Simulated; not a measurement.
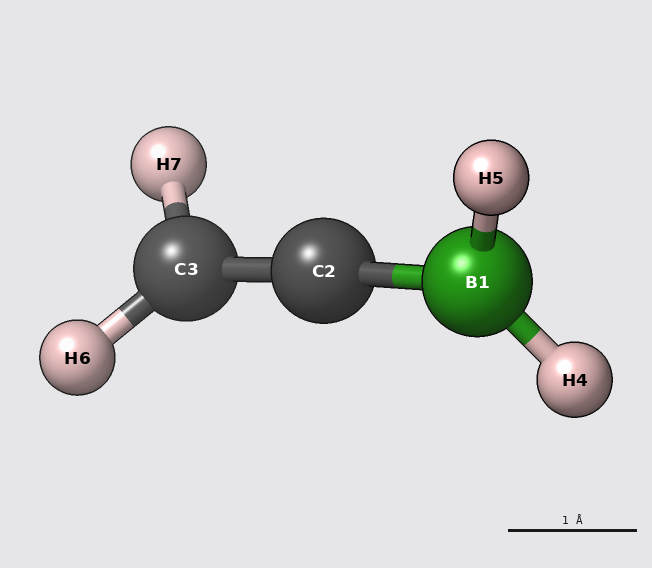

Figure made from data computed with an electronic-structure code.

Numbered structure. Charge 0, doublet. Geometry: atoms displaced at random (about 0.03 Å) from a stationary point of GFN2-xTB.

Give these bond angles: C2–B1–H4, C2–B1–H5, H4–B1–H5, B1–C2–C3, C2–C3–H6, C2–C3–H7, H6–C3–H7.

```
   angle  degrees
C2–B1–H4    123.6
C2–B1–H5    115.6
H4–B1–H5    120.8
B1–C2–C3    177.4
C2–C3–H6    127.6
C2–C3–H7    119.6
H6–C3–H7    112.8
```

Time and hardware: the CCSD(T)/def2-TZVPP run behind this (7 atoms in its input) took 98 s of wall time on 4 threads (processor not recorded). The program was a development build.
